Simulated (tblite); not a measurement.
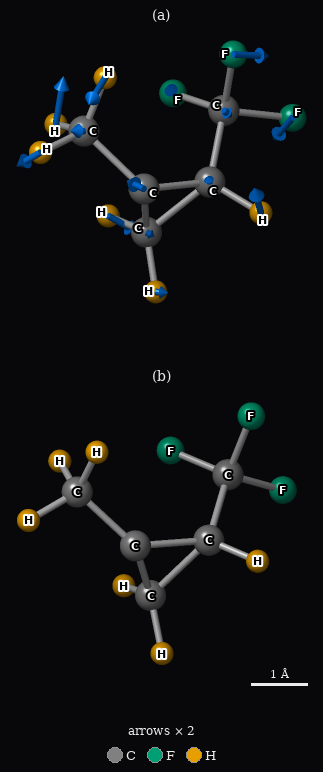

The structure of C$_{5}$H$_{6}$F$_{3}$ (multiplicity 2) before (top) and after (bottom) a relaxation, at one scale. The blue arrows give the displacements, 2 times their true length.

A ball-and-stick model, seen at a tilt.

Theory: GFN2-xTB geometry optimisation, gas phase in tblite. 

Question: Summarise the run.

Answer: An H atom moves most after the best rigid fit: 0.51 Å. Largest moves by element: H 0.51 Å, F 0.43 Å, C 0.27 Å. Among the contacts that change: C–C 1.528 → 1.461 Å, C–F 1.390 → 1.347 Å, C–C 1.505 → 1.466 Å, C–H 1.118 → 1.089 Å. Bond angles that change, for instance: C–C–C 112.7° → 135.3°, C–C–C 121.5° → 134.0°, F–C–F 112.6° → 106.3°. Among other motions, torsion angles change about C–C by about 25°. After 77 geometry steps the energy has fallen by 0.604 eV.

Cost: the GFN2-xTB geometry optimisation behind this (14 atoms in its input) took 0.32 s of wall time on one thread of Arm Neoverse V2, with a peak memory of 0.17 GiB. The host was shared with other jobs, which can slow a run.
